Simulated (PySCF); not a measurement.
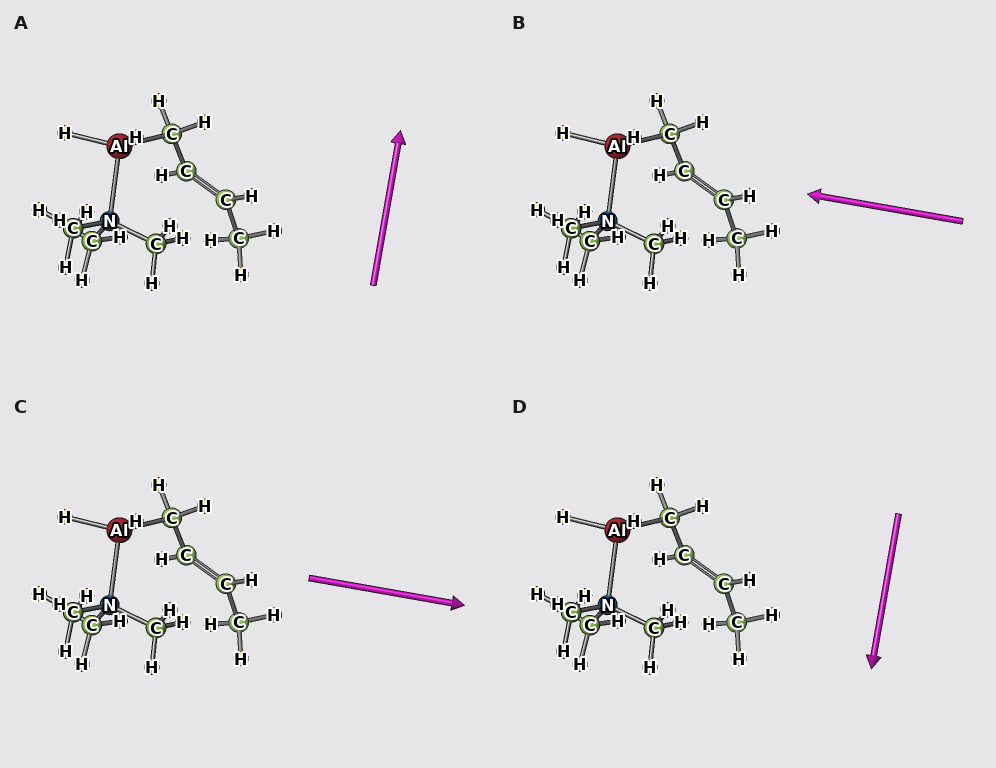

The same molecule four times, each with an arrow. The geometry was computed by an optimisation with GFN2-xTB. No frequency run is at hand to confirm it as a minimum. Level of theory: PBE0/pcSseg-1, gas phase (PySCF 2.14.0).

Question: Which arrow points along the dipole moment, from the negative to the positive end?

Answer: D. The dipole moment is 4.44 D.

The geometry is semi-empirical. Around Al such bond lengths and angles can be off by a tenth of an ångström or more and by several degrees, and values that hang on the shape move with them.

Timing: the PBE0/pcSseg-1 NMR shielding run behind this (27 atoms in its input) needed 70 s of wall time on one thread of Arm Neoverse V2, with a peak memory of 1.2 GiB. The host was shared, so the time is rough.
